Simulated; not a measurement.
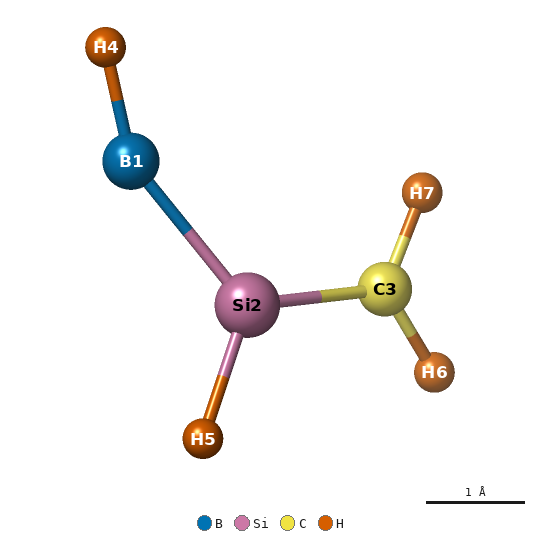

The view is orthographic, and the bar gives the scale. Charge 0, doublet. The computed structure is the end point of a PBE-D4/def2-SVP optimisation. No frequency run is at hand to confirm it as a minimum.

Reconstruct the coordinates (Å) as seen: x to the right, y up, z towards the viewer, origin at the mean of the atomic positions.

```xyz
7
CH4BSi
B   -1.49   1.00   0.55
Si  -0.29  -0.48   0.45
C    1.13  -0.32  -0.58
H   -1.75   2.17   0.64
H   -0.75  -1.86   0.83
H    1.64  -1.18  -1.05
H    1.51   0.67  -0.85
```

Run time: the calculation behind this (7 atoms in its input) took 14 s on 2 threads of Intel Xeon 6975P-C. The host was shared with other jobs. The program was a development build.
